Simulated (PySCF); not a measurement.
## C₅H₇FSn: saddle-point search

- system: C₅H₇FSn
- method: PBE0-D3(BJ)/def2-SVP saddle search from the GFN2-xTB point and Hessian, gas phase (PySCF 2.14.0)

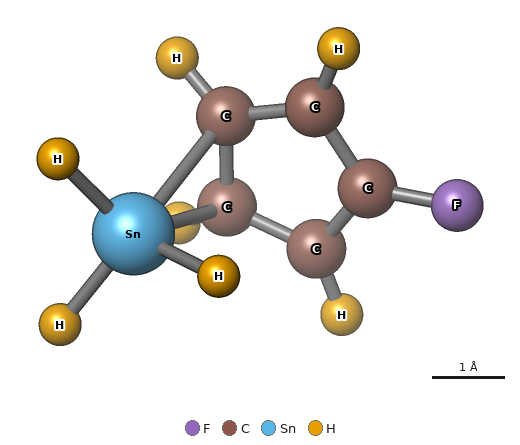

The starting structure (ball-and-stick view, seen at a tilt). Sticks mark near contacts.

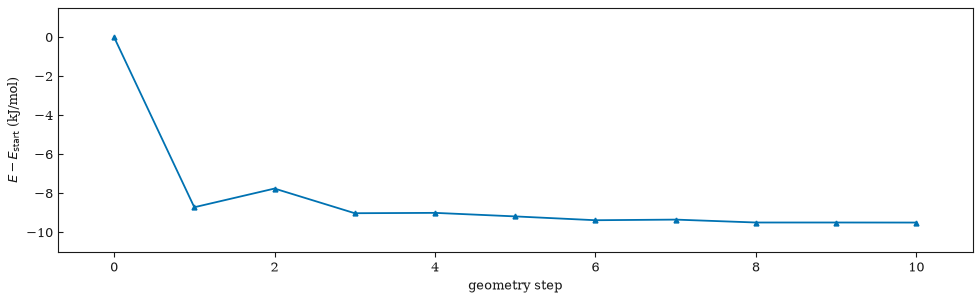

Progress of the saddle-point search, step by step (steps are counted from 0).

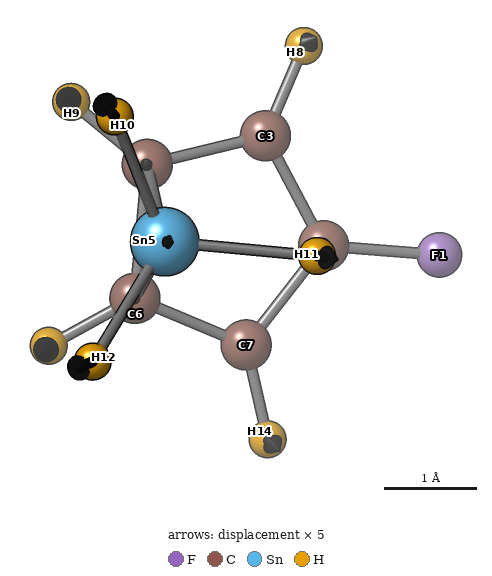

The starting structure with the displacements as black arrows, magnified 5 times (ball-and-stick view, seen at a tilt). The two geometries are laid on each other by the best rigid fit. After 10 geometry steps the energy has fallen by 9.50 kJ/mol. The largest force component goes from 0.93 to 0.005 eV/Å. The largest moves after the best rigid fit, 0.12 Å, are those of H10 and H12. By element the largest moves are H 0.12 Å, C 0.03 Å, Sn 0.02 Å, F 0.01 Å. Among the contacts that change: C4–Sn5 2.456 → 2.428 Å, Sn5–H11 1.677 → 1.703 Å, C3–C4 1.393 → 1.411 Å, C4–H9 1.076 → 1.092 Å. Among the angles that change: C4–Sn5–H12 130.3° → 126.2°, C4–Sn5–H10 100.2° → 96.1°, Sn5–C4–H9 105.5° → 102.5°. (Atoms are counted from 1 in the order of the input.)

The input that produced these results follows, with the program's output.

### Input file
```
{"job": {"xc": "PBE0", "basis": "def2-SVP", "kind": "refine"}, "charge": 0, "multiplicity": 1}
F      0.875249     1.350037     2.528433
C      0.702852     0.949198     1.259420
C     -0.210800     1.513198     0.378552
C     -0.091546     0.826693    -0.827640
Sn    -1.204872    -1.340523    -0.522444
C      0.958865    -0.186218    -0.650336
C      1.429430    -0.068745     0.655428
H     -0.865607     2.337277     0.585108
H     -0.424428     1.189486    -1.783988
H     -2.663990    -1.051510    -1.364781
H     -1.469593    -1.321904     1.133718
H     -0.742599    -2.904068    -1.036196
H      1.487845    -0.655038    -1.461140
H      2.219194    -0.637883     1.105867
```

The first line tells a small driver script what to run in PySCF; the rest is the geometry in Å.

Launch command:
```bash
OMP_NUM_THREADS=1 python <driver script> task.json out
```

### Output
```
step      E/eV     max force
  0    -13830.85492   1.0965
  1    -13830.94525   0.2168
  2    -13830.93532   0.2487
  3    -13830.94842   0.1300
  4    -13830.94823   0.1097
  5    -13830.95011   0.1623
  6    -13830.95214   0.0877
  7    -13830.95181   0.1128
  8    -13830.95335   0.0235
  9    -13830.95335   0.0200
 10    -13830.95338   0.0073
```

### Trajectory as extended XYZ (Å, eV, eV/Å), 11 frames, from step=0 to step=10
```
14
Properties=species:S:1:pos:R:3:forces:R:3 step=0 energy=-13830.85492
F     0.8752    1.3500    2.5284   -0.1360  -0.2400  -0.5800
C     0.7029    0.9492    1.2594    0.3190   0.4930   0.9260
C    -0.2108    1.5132    0.3786   -0.1070   0.1690   0.2880
C    -0.0915    0.8267   -0.8276    0.2640  -0.5630  -0.1270
Sn   -1.2049   -1.3405   -0.5224    0.0820   0.0570  -0.1510
C     0.9589   -0.1862   -0.6503   -0.5400   0.2100  -0.2620
C     1.4294   -0.0687    0.6554    0.1190  -0.0490   0.3270
H    -0.8656    2.3373    0.5851   -0.4290   0.4060   0.1710
H    -0.4244    1.1895   -1.7840   -0.2910   0.1010  -0.5480
H    -2.6640   -1.0515   -1.3648   -0.1180   0.1990  -0.1920
H    -1.4696   -1.3219    1.1337    0.0240   0.1020   0.4380
H    -0.7426   -2.9041   -1.0362    0.2310  -0.1380  -0.1320
H     1.4878   -0.6550   -1.4611    0.2010  -0.3730  -0.4650
H     2.2192   -0.6379    1.1059    0.3790  -0.3730   0.3080
14
Properties=species:S:1:pos:R:3:forces:R:3 step=1 energy=-13830.94525
F     0.8835    1.3590    2.5189   -0.0080  -0.0240  -0.0880
C     0.7210    0.9686    1.2588    0.0170   0.0550   0.2090
C    -0.2175    1.5168    0.3832   -0.0460   0.1070   0.0370
C    -0.1060    0.8079   -0.8267    0.0210  -0.0140  -0.1200
Sn   -1.2046   -1.3372   -0.5017   -0.0720  -0.0870  -0.0570
C     0.9406   -0.2019   -0.6493    0.0060   0.0010  -0.1210
C     1.4319   -0.0740    0.6627    0.1000  -0.0340   0.0620
H    -0.8977    2.3343    0.6012   -0.0900   0.0480   0.0410
H    -0.4782    1.1459   -1.7945   -0.0610  -0.0360  -0.0410
H    -2.6352   -0.9737   -1.4189    0.1430  -0.0150   0.1010
H    -1.4405   -1.2861    1.1927    0.0100  -0.0110  -0.1240
H    -0.6597   -2.8803   -1.0868   -0.0350   0.1580   0.0730
H     1.4489   -0.7126   -1.4680   -0.0270  -0.0690  -0.0360
H     2.2134   -0.6665    1.1283    0.0420  -0.0790   0.0640
14
Properties=species:S:1:pos:R:3:forces:R:3 step=2 energy=-13830.93532
F     0.9160    1.4071    2.5030   -0.0310  -0.0450  -0.0740
C     0.7340    0.9892    1.2541    0.0210   0.0210   0.1020
C    -0.2170    1.5240    0.3800   -0.0420   0.0040  -0.0200
C    -0.1211    0.7916   -0.8213    0.1120   0.0650  -0.0850
Sn   -1.1943   -1.3333   -0.4940    0.0510   0.0190  -0.0750
C     0.9231   -0.2233   -0.6365    0.0770   0.1180  -0.0680
C     1.4322   -0.0713    0.6718    0.0180  -0.0500  -0.0030
H    -0.9152    2.3280    0.6039    0.0130   0.0240  -0.0030
H    -0.5310    1.0901   -1.7906    0.0460   0.0030   0.0760
H    -2.5689   -0.9034   -1.4081   -0.2310  -0.0030  -0.0920
H    -1.4387   -1.3379    1.1732   -0.0530  -0.0160   0.2350
H    -0.6169   -2.8060   -1.1383    0.0120  -0.2160  -0.0360
H     1.4033   -0.7736   -1.4504   -0.0070   0.0530   0.0480
H     2.1943   -0.6813    1.1532    0.0150   0.0220  -0.0040
14
Properties=species:S:1:pos:R:3:forces:R:3 step=3 energy=-13830.94842
F     0.8946    1.4049    2.5067   -0.0050   0.0010   0.0410
C     0.7297    0.9938    1.2567   -0.0080  -0.0390  -0.0350
C    -0.2113    1.5345    0.3718    0.0100   0.0180   0.0380
C    -0.0963    0.8110   -0.8298   -0.0850  -0.0460  -0.0870
Sn   -1.1966   -1.3472   -0.5043    0.0020   0.0030   0.0140
C     0.9410   -0.2072   -0.6372   -0.0310  -0.0760  -0.0440
C     1.4346   -0.0647    0.6776    0.0230   0.0060   0.0460
H    -0.9046    2.3448    0.5892    0.0050   0.0050  -0.0060
H    -0.5027    1.1080   -1.8001    0.0370   0.0070   0.0430
H    -2.6284   -0.9147   -1.3726    0.0630  -0.0360   0.0360
H    -1.4282   -1.3828    1.1895    0.0260   0.0240  -0.0960
H    -0.6591   -2.8542   -1.1649   -0.0330   0.0790   0.0520
H     1.4308   -0.7541   -1.4463    0.0030   0.0360   0.0110
H     2.1965   -0.6720    1.1636   -0.0080   0.0170  -0.0140
14
Properties=species:S:1:pos:R:3:forces:R:3 step=4 energy=-13830.94823
F     0.8469    1.3407    2.5227    0.0180   0.0140  -0.0140
C     0.7092    0.9646    1.2574   -0.0010   0.0060   0.0390
C    -0.2180    1.5228    0.3713   -0.0290   0.0130  -0.0150
C    -0.0938    0.8157   -0.8421    0.0330   0.0140   0.0140
Sn   -1.1931   -1.3337   -0.5066    0.0300   0.0530   0.0590
C     0.9487   -0.1999   -0.6562    0.0250   0.0350  -0.0050
C     1.4296   -0.0759    0.6653    0.0250  -0.0280  -0.0130
H    -0.9083    2.3355    0.5914   -0.0040  -0.0320   0.0040
H    -0.4659    1.1471   -1.8132   -0.0360  -0.0290  -0.0090
H    -2.6407   -0.9643   -1.3542   -0.0500   0.0540  -0.0730
H    -1.3875   -1.2919    1.1800   -0.0160   0.0050   0.0700
H    -0.6847   -2.8671   -1.0883    0.0700  -0.0680  -0.0500
H     1.4604   -0.7130   -1.4729   -0.0310  -0.0350   0.0000
H     2.1974   -0.6806    1.1455   -0.0330  -0.0020  -0.0060
14
Properties=species:S:1:pos:R:3:forces:R:3 step=5 energy=-13830.95011
F     0.8764    1.3246    2.5227    0.0010   0.0060   0.0250
C     0.7221    0.9566    1.2576    0.0060   0.0110  -0.0270
C    -0.2183    1.5147    0.3866   -0.0050   0.0540   0.0600
C    -0.0997    0.8186   -0.8344   -0.0850  -0.0350  -0.1170
Sn   -1.2006   -1.3201   -0.4966    0.0170   0.0080  -0.0190
C     0.9534   -0.1870   -0.6681   -0.0370  -0.1190  -0.1040
C     1.4410   -0.0788    0.6486    0.0220   0.0120   0.0740
H    -0.9248    2.3085    0.6261    0.0370  -0.0180  -0.0150
H    -0.5018    1.1413   -1.7994    0.0450  -0.0080   0.0740
H    -2.6047   -0.9719   -1.4452    0.0570  -0.0250   0.0510
H    -1.4563   -1.2198    1.1881   -0.0010  -0.0240  -0.0670
H    -0.6225   -2.8646   -1.0164   -0.0390   0.0580   0.0110
H     1.4319   -0.7268   -1.4907   -0.0170   0.0580   0.0680
H     2.2040   -0.6953    1.1211   -0.0020   0.0230  -0.0150
14
Properties=species:S:1:pos:R:3:forces:R:3 step=6 energy=-13830.95214
F     0.9069    1.3635    2.5154    0.0030   0.0090   0.0140
C     0.7356    0.9748    1.2586   -0.0260  -0.0200  -0.0120
C    -0.2131    1.5212    0.3902    0.0000  -0.0240  -0.0320
C    -0.1119    0.8056   -0.8236    0.0530   0.0110   0.0690
Sn   -1.2068   -1.3278   -0.5043   -0.0070   0.0060   0.0010
C     0.9412   -0.2015   -0.6528    0.0090   0.0520   0.0390
C     1.4438   -0.0721    0.6583   -0.0200  -0.0010  -0.0390
H    -0.9075    2.3260    0.6209   -0.0150   0.0140   0.0080
H    -0.5040    1.1317   -1.7874   -0.0220   0.0030  -0.0460
H    -2.6031   -0.9732   -1.4480   -0.0190   0.0130  -0.0050
H    -1.4925   -1.2847    1.1720    0.0120   0.0120   0.0270
H    -0.6330   -2.8543   -1.0540    0.0130  -0.0330  -0.0150
H     1.4265   -0.7334   -1.4722    0.0070  -0.0260  -0.0240
H     2.2177   -0.6758    1.1270    0.0120  -0.0150   0.0140
14
Properties=species:S:1:pos:R:3:forces:R:3 step=7 energy=-13830.95181
F     0.8793    1.3810    2.5125   -0.0170  -0.0230  -0.0080
C     0.7191    0.9782    1.2579    0.0340   0.0320   0.0120
C    -0.2154    1.5285    0.3723    0.0020   0.0210   0.0450
C    -0.0956    0.8132   -0.8342   -0.0610  -0.0190  -0.0930
Sn   -1.1932   -1.3400   -0.5030    0.0080  -0.0020  -0.0070
C     0.9415   -0.2054   -0.6451   -0.0070  -0.0570  -0.0530
C     1.4301   -0.0724    0.6728    0.0190  -0.0010   0.0470
H    -0.9069    2.3401    0.5924    0.0070  -0.0150  -0.0100
H    -0.4943    1.1191   -1.8049    0.0250  -0.0010   0.0460
H    -2.6255   -0.9277   -1.3733    0.0260  -0.0140   0.0090
H    -1.4068   -1.3337    1.1876   -0.0030   0.0020  -0.0210
H    -0.6609   -2.8568   -1.1347   -0.0130   0.0360   0.0280
H     1.4354   -0.7442   -1.4573   -0.0050   0.0300   0.0190
H     2.1933   -0.6798    1.1570   -0.0160   0.0100  -0.0160
14
Properties=species:S:1:pos:R:3:forces:R:3 step=8 energy=-13830.95335
F     0.8799    1.3540    2.5178    0.0040   0.0060   0.0050
C     0.7231    0.9698    1.2573   -0.0040  -0.0060   0.0010
C    -0.2161    1.5212    0.3804    0.0000  -0.0020  -0.0090
C    -0.1024    0.8107   -0.8332    0.0150   0.0010   0.0180
Sn   -1.1981   -1.3284   -0.5005    0.0030   0.0020  -0.0020
C     0.9447   -0.2005   -0.6553   -0.0030   0.0140   0.0110
C     1.4364   -0.0749    0.6611   -0.0010   0.0000  -0.0070
H    -0.9125    2.3259    0.6076   -0.0040   0.0030   0.0030
H    -0.4945    1.1315   -1.7999   -0.0080   0.0010  -0.0130
H    -2.6136   -0.9537   -1.4087   -0.0090   0.0020  -0.0070
H    -1.4404   -1.2838    1.1834   -0.0010   0.0010   0.0090
H    -0.6452   -2.8561   -1.0746    0.0030  -0.0090  -0.0050
H     1.4355   -0.7325   -1.4722    0.0030  -0.0100  -0.0080
H     2.2030   -0.6833    1.1368    0.0020  -0.0020   0.0030
14
Properties=species:S:1:pos:R:3:forces:R:3 step=9 energy=-13830.95335
F     0.8868    1.3574    2.5173   -0.0040  -0.0040  -0.0030
C     0.7253    0.9704    1.2582    0.0040   0.0060   0.0000
C    -0.2156    1.5214    0.3827   -0.0010   0.0020   0.0080
C    -0.1031    0.8108   -0.8309   -0.0120  -0.0010  -0.0160
Sn   -1.1999   -1.3285   -0.5023    0.0020  -0.0010   0.0020
C     0.9448   -0.1996   -0.6546    0.0030  -0.0130  -0.0110
C     1.4381   -0.0743    0.6608    0.0000   0.0000   0.0070
H    -0.9121    2.3257    0.6116    0.0020  -0.0010  -0.0020
H    -0.4980    1.1305   -1.7975    0.0060  -0.0010   0.0090
H    -2.6128   -0.9579   -1.4183    0.0020   0.0010   0.0020
H    -1.4498   -1.2818    1.1813    0.0020   0.0000  -0.0020
H    -0.6423   -2.8572   -1.0722   -0.0010   0.0030   0.0010
H     1.4327   -0.7347   -1.4720   -0.0020   0.0070   0.0080
H     2.2058   -0.6822    1.1358   -0.0010   0.0010  -0.0010
14
Properties=species:S:1:pos:R:3:forces:R:3 step=10 energy=-13830.95338
F     0.8811    1.3569    2.5175   -0.0010  -0.0010  -0.0010
C     0.7231    0.9705    1.2577    0.0020   0.0020   0.0000
C    -0.2158    1.5220    0.3802   -0.0010   0.0010   0.0030
C    -0.1016    0.8112   -0.8329   -0.0040  -0.0010  -0.0050
Sn   -1.1980   -1.3291   -0.5013    0.0010   0.0010   0.0010
C     0.9448   -0.2004   -0.6544    0.0020  -0.0050  -0.0050
C     1.4363   -0.0745    0.6620    0.0010   0.0000   0.0030
H    -0.9122    2.3269    0.6074    0.0010   0.0000   0.0000
H    -0.4954    1.1302   -1.8000    0.0020  -0.0010   0.0030
H    -2.6151   -0.9528   -1.4079    0.0000   0.0000  -0.0010
H    -1.4388   -1.2870    1.1836    0.0000   0.0000  -0.0010
H    -0.6459   -2.8565   -1.0792    0.0010  -0.0010   0.0000
H     1.4349   -0.7342   -1.4711   -0.0010   0.0020   0.0030
H     2.2025   -0.6831    1.1385    0.0000   0.0010   0.0000
```

### Summary

- outcome: converged
- total energy: −508.278166 hartree
- hardware: 1 CPU thread, shared host
- wall time: 2.5 min
- peak memory: 0.61 GiB

Hardware used: one thread of Arm Neoverse V2. The machine was shared with other jobs.
